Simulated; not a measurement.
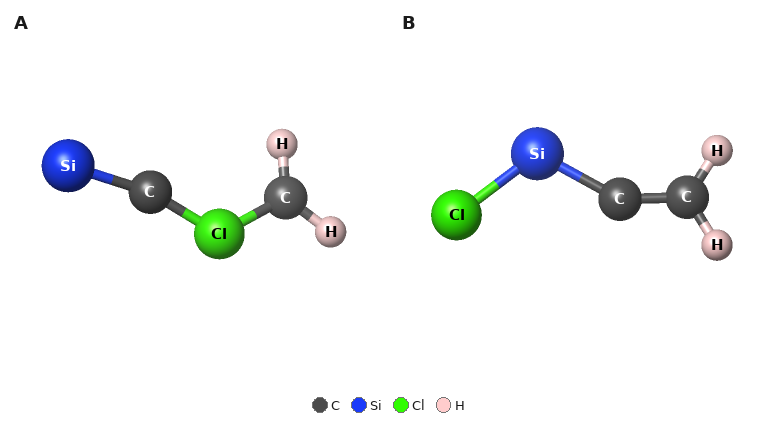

2 stationary structures of one formula. State: charge +1, singlet. Geometries: PBE0-D4/def2-TZVP. Electronic energies: ωB97M-V/def2-TZVPP, without zero-point energy. No frequency run is at hand to confirm each as a minimum.

Which is lowest in energy, and by how much?

B is lowest (Cs); A lies 114.5 kcal/mol above it (Cs).

Cost: of two timed runs behind this (wB97M-V/def2-TZVPP), the shorter took 3.7 s of wall time and the longer 6.5 s, on 2 threads of Intel Xeon 6975P-C. Shared hosts; development build.
